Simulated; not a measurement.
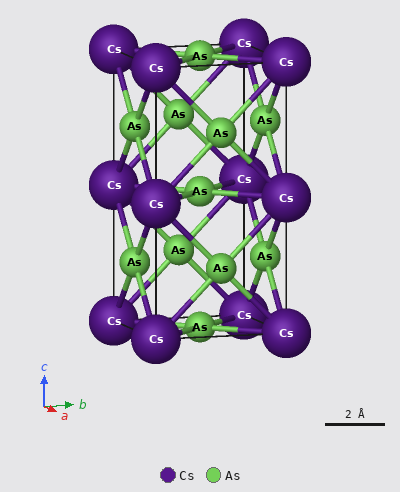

The structure as given in the input (ball-and-stick view of the cell of the calculation, seen slightly off an axis).

# Run report: CsAs₃, single-point calculation

The run: single-point calculation of CsAs₃ (8 atoms in the cell). Method and program: DFT PBE, scalar-relativistic, plane waves, PAW, no spin polarisation.

The structure was made by swapping elements on the sites of another compound; it need not be a known phase. It belongs to a series of runs on one base structure; here: Cu3Au (L1_2) type (Pm-3m, No. 221); cell x2.

The input
```yaml
crystal:
  lattice:
    - [0.0, 4.7133781124, 0.0]
    - [0.0, 0.0, 4.7133781124]
    - [9.4267562248, 0.0, 0.0]
  atoms:
    - { symbol: Cs, position: [0.0, 0.0, 0.5] }
    - { symbol: Cs, position: [0.0, 0.0, 0.0] }
    - { symbol: As, position: [0.5, 0.5, 0.0] }
    - { symbol: As, position: [0.5, 0.5, 0.5] }
    - { symbol: As, position: [0.0, 0.5, 0.25] }
    - { symbol: As, position: [0.0, 0.5, 0.75] }
    - { symbol: As, position: [0.5, 0.0, 0.25] }
    - { symbol: As, position: [0.5, 0.0, 0.75] }
basis:
  ecutwfc: 420
kpoints:
  mp_grid: { grid: [6, 6, 4] }
hamiltonian:
  xc: pbe
scf:
  occupations: { method: gaussian, width: 0.1 }
output:
  forces: true
  stress: true
  eigenvalues: true
```

Launched with:
```bash
dft run input.yaml --threads 1 --pin off --max-ram 2560MiB --backend cpu --events-out ev --progress --plain --runs-dir out
```

What the program printed
```
Engine: dft, x86_64-unknown-linux-gnu
Pseudopotentials: kind: paw
Pseudopotential: Cs, paw, valence charge 9, recommended cutoff 420 eV (normal), Cs.paw
Pseudopotential: As, paw, valence charge 15, recommended cutoff 420 eV (normal), As.paw
Functional definition: PBE
  parameter kappa = 0.804
  parameter beta = 0.06672455060314922
  exchange = pbe_x(kappa = kappa, mu = beta*pi^2/3)
  correlation = pbe_c(beta = beta)
Crystal: 8 atoms, lattice volume = 209.424 Å³
Basis set: ecut = 420 eV, 4143 PW (Γ), exchange–correlation on 64×64×128 points (8 copies of the dense FFT grid, shifted against one another)
Bands: 65, of which v1, the nominal top of the filled ones, is band 54 counted from 1 (53 counted from 0)
Symmetry: 32 space group operations
Space group: Pm-3m (ITA 221), of the structure as read, at distance tolerance 5.9e-5 Å
k-points: 30 of 144
Non-local potential: Cs, projectors of the file, l = 0: 3, l = 1: 2, l = 2: 2, l = 3: 2
Non-local potential: As, projectors of the file, l = 0: 2, l = 1: 2, l = 2: 3, l = 3: 1
PAW form: soft (Blöchl's): semilocal exchange-correlation on the pseudo side does not see the compensation charge
PAW one-centre angular grid: Cs, 194 points (default); XC on 64 Gauss nodes
PAW one-centre angular grid: As, 590 points (default); XC on 64 Gauss nodes
Initial density: superposition of atomic densities (neutral atoms: chi_scale 0, normalization atom), corrected by the library's trained network
Initial wavefunctions: pseudopotential atomic-orbital guess
Functional: x = pbe(κ = 0.804, μ = 0.2195149727645171), c = pbe(β = 0.06672455060314922)
SCF iter   1: F=—  HF=-40473.547398 eV  |F-HF|=—  |Δ(HF+E_count)|=         —  Δρ=2.11e-3  dr2=1.04e-2  ethr=1.77e-3  ⟨swp⟩=10.4  Hψ=7752  notcnv=0
preconditioner: auto → Kerker (q_TF=auto, 2.443 Å⁻¹)  [metal: Δε(μ)=0.011 eV  Ē_g=8.225 eV  σ=0.100 eV  W_gap=0.06  n_scr=54 (ndim 8)  ℏωp=17.0 eV  f_vac=0.000  D(μ)=10.55/eV (n_scr^D=100)]
SCF iter   2: F=—  HF=-40473.548973 eV  |F-HF|=—  |Δ(HF+E_count)|=   1.57e-3  Δρ=1.27e-3  dr2=4.28e-3  ethr=9.66e-6  ⟨swp⟩=1.7  Hψ=2389  notcnv=0  defer=2
SCF iter   3: F=—  HF=-40473.548707 eV  |F-HF|=—  |Δ(HF+E_count)|=   2.66e-4  Δρ=1.70e-4  dr2=1.29e-4  ethr=3.96e-6  ⟨swp⟩=2.0  Hψ=2521  notcnv=0  defer=2
SCF iter   4: F=—  HF=-40473.548695 eV  |F-HF|=—  |Δ(HF+E_count)|=   1.19e-5  Δρ=6.98e-5  dr2=2.48e-5  ethr=1.19e-7  ⟨swp⟩=2.0  Hψ=3469  notcnv=0  defer=2
SCF iter   5: F=—  HF=-40473.548842 eV  |F-HF|=—  |Δ(HF+E_count)|=   1.47e-4  Δρ=3.48e-5  dr2=3.37e-6  ethr=2.29e-8  ⟨swp⟩=2.0  Hψ=3490  notcnv=0  defer=2
SCF iter   6: F=—  HF=-40473.548843 eV  |F-HF|=—  |Δ(HF+E_count)|=   7.71e-7  Δρ=1.40e-5  dr2=6.34e-7  ethr=3.12e-9  ⟨swp⟩=2.0  Hψ=2411  notcnv=0  defer=2
SCF iter   7: F=-40473.548843 eV  HF=-40473.548843 eV  |F-HF|=2.30e-8  |Δ(HF+E_count)|=   2.21e-7  Δρ=3.09e-6  dr2=1.76e-8  ethr=9.26e-11  ⟨swp⟩=8.6  Hψ=8715  notcnv=0
SCF 1 converged in 7 iterations: F = -40473.548843 eV  dr2 = 1.76e-8
  greatest PAW one-centre occupation: 0.999 electrons in one spin orbital (limit 2), on the As atom at site 5 (counted from 0), in its partial waves of l = 2
SCF converged after 7 iterations
Free energy (F): -40473.548843 eV
Harris-Foulkes:  -40473.548843 eV  (|F-HF|=2.30e-8)
Internal energy: -40473.496774 eV  (E = F + TS)
E sigma→0 (E₀):  -40473.522809 eV
Entropy (-TS):   -0.052068 eV (-6.509 meV/atom)
Fermi energy:    8.720662 eV
--- Per-component energies (eV) ---
  E_band       = -1521.574914
  E_kinetic    = 895.355502
  E_local      = -11005.686293  (includes V_loc(G=0)·N_el)
  E_nonlocal   = -3966.220037
  E_hartree    = 5959.028722
  E_xc         = -820.492168
  E_vxc        = -723.637637  (∫ρ·V_xc dr)
  E_paw        = -21138.375138  (= ΣΔE_a)
  E_vpaw       = 1360.555417  (= ΣTr[D̂ρ^β])
  E_aug_tail   = 0.000042  (compensation charges beyond the density's cutoff)
  E_ewald      = -10397.107405
  E_smearing   = -0.052068  (= −TS)
  E_closure    = -0.000000  (closes the sum)
  Σ components = -40473.548843   (vs F -40473.548843, Δ=0.00e0)
--- Forces (eV/Å), atoms counted from 1 ---
  atom   1  Cs     0.00000000    -0.00000000     0.00000000
  atom   2  Cs     0.00000000     0.00000000     0.00000000
  atom   3  As     0.00000000     0.00000000    -0.00000000
  atom   4  As     0.00000000     0.00000000     0.00000000
  atom   5  As     0.00000000     0.00000000     0.00000000
  atom   6  As     0.00000000     0.00000000     0.00000000
  atom   7  As     0.00000000     0.00000000     0.00000000
  atom   8  As     0.00000000     0.00000000     0.00000000
  max |Σ_I F_I| component: 3.35e-30 eV/Å
--- Stress (GPa, compression-positive) ---
       -0.082900      -0.000000       0.000000
       -0.000000       0.185446       0.000000
        0.000000       0.000000       0.185446
  P = ⅓ Tr σ = 0.0960 GPa (0.960 kbar)
--- Band table (eV; the first three rows and the last of 30) ---
  k-point 0: bands = ["-26.9664", "-26.9628", "-26.9622", "-26.9588", "-26.9569", "-26.9569", "-26.9507", "-26.9507", "-26.9481", "-26.9481", "-26.9439", "-26.9439", "-26.9418", "-26.9418", "-26.9350", "-26.9350", "-26.9325", "-26.9325", "-26.9018", "-26.9017", "-26.9004", "-26.9004", "-26.9003", "-26.9003", "-26.8989", "-26.8979", "-26.8978", "-26.8965", "-26.8923", "-26.8900", "-11.8220", "-11.7771", "-2.8561", "-2.8532", "-1.3030", "-0.1290", "-0.1281", "-0.0010", "0.8767", "0.8789", "0.8789", "1.0858", "1.0858", "2.0392", "6.2580", "6.2580", "6.6459", "6.6477", "6.6477", "7.4873", "7.9894", "8.4153", "8.6227", "8.6227", "9.0749", "9.0759", "9.0759", "10.4678", "10.4678", "11.7315", "11.7337", "11.7337", "12.5040", "12.5041", "13.2074"]
  k-point 1: bands = ["-26.9661", "-26.9640", "-26.9611", "-26.9591", "-26.9569", "-26.9569", "-26.9501", "-26.9501", "-26.9481", "-26.9481", "-26.9460", "-26.9460", "-26.9397", "-26.9397", "-26.9355", "-26.9355", "-26.9325", "-26.9325", "-26.9018", "-26.9017", "-26.9004", "-26.9004", "-26.9003", "-26.9003", "-26.8986", "-26.8979", "-26.8978", "-26.8970", "-26.8918", "-26.8903", "-11.8155", "-11.7838", "-2.8508", "-2.8496", "-1.2044", "-0.4525", "-0.1102", "-0.0204", "0.9071", "0.9071", "1.0532", "1.0532", "1.2152", "1.9592", "6.3378", "6.3378", "6.6157", "6.6157", "6.6668", "7.3455", "7.6551", "8.6072", "8.6072", "8.7308", "8.9142", "8.9142", "9.2553", "10.6565", "10.6565", "11.2812", "11.5340", "11.5340", "12.7613", "13.0814", "13.5528"]
  k-point 2: bands = ["-26.9653", "-26.9653", "-26.9599", "-26.9599", "-26.9569", "-26.9569", "-26.9485", "-26.9485", "-26.9485", "-26.9485", "-26.9481", "-26.9481", "-26.9372", "-26.9372", "-26.9372", "-26.9372", "-26.9325", "-26.9325", "-26.9017", "-26.9017", "-26.9003", "-26.9003", "-26.9003", "-26.9003", "-26.8979", "-26.8979", "-26.8978", "-26.8978", "-26.8909", "-26.8909", "-11.7997", "-11.7997", "-2.8458", "-2.8458", "-0.9065", "-0.9065", "-0.0661", "-0.0661", "0.9781", "0.9781", "0.9781", "0.9781", "1.6825", "1.6825", "6.5015", "6.5015", "6.5015", "6.5015", "6.8460", "6.8460", "8.1194", "8.1194", "8.6768", "8.6768", "8.6768", "8.6768", "10.3296", "10.3296", "11.0919", "11.0919", "11.0919", "11.0919", "13.3658", "13.3658", "13.8351"]
  k-point 29: bands = ["-26.9630", "-26.9630", "-26.9598", "-26.9598", "-26.9598", "-26.9598", "-26.9441", "-26.9441", "-26.9441", "-26.9441", "-26.9430", "-26.9430", "-26.9406", "-26.9406", "-26.9403", "-26.9403", "-26.9403", "-26.9403", "-26.9036", "-26.9036", "-26.9004", "-26.9004", "-26.8989", "-26.8989", "-26.8960", "-26.8960", "-26.8945", "-26.8945", "-26.8945", "-26.8945", "-11.7248", "-11.7248", "-1.5725", "-1.5725", "-1.5725", "-1.5725", "-1.3031", "-1.3031", "0.7589", "0.7589", "1.1013", "1.1013", "1.1013", "1.1013", "5.0296", "5.0296", "6.4865", "6.4865", "7.5146", "7.5146", "7.5146", "7.5146", "9.9829", "9.9829", "10.0830", "10.0830", "10.0830", "10.0830", "11.2306", "11.2306", "11.5348", "11.5348", "15.4420", "15.4420", "15.7660"]
```

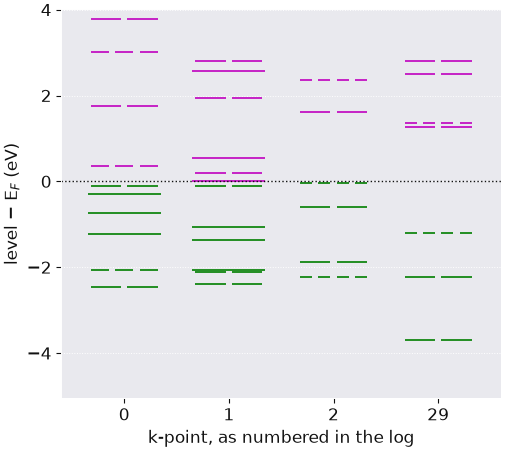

Kohn–Sham levels near the Fermi level (dotted) at the few k-points that the log prints; levels within 0.02 eV of each other stand side by side. The system is metallic on the full mesh.

Key numbers

- outcome: converged
- space group (tolerance 0.01 Å): Pm-3m (221)
- electrons treated: 108
- free energy: −40473.5488 eV
- Fermi energy: 8.721 eV
- gap on the k-point mesh: none (metallic)
- pressure: 0.10 GPa
- largest force (length of the vector): under 0.001 eV/Å
- hardware: 1 thread of Intel Xeon (Granite Rapids), 192 GiB of memory available, shared host
- wall time: 10 s
- peak memory: 0.66 GiB
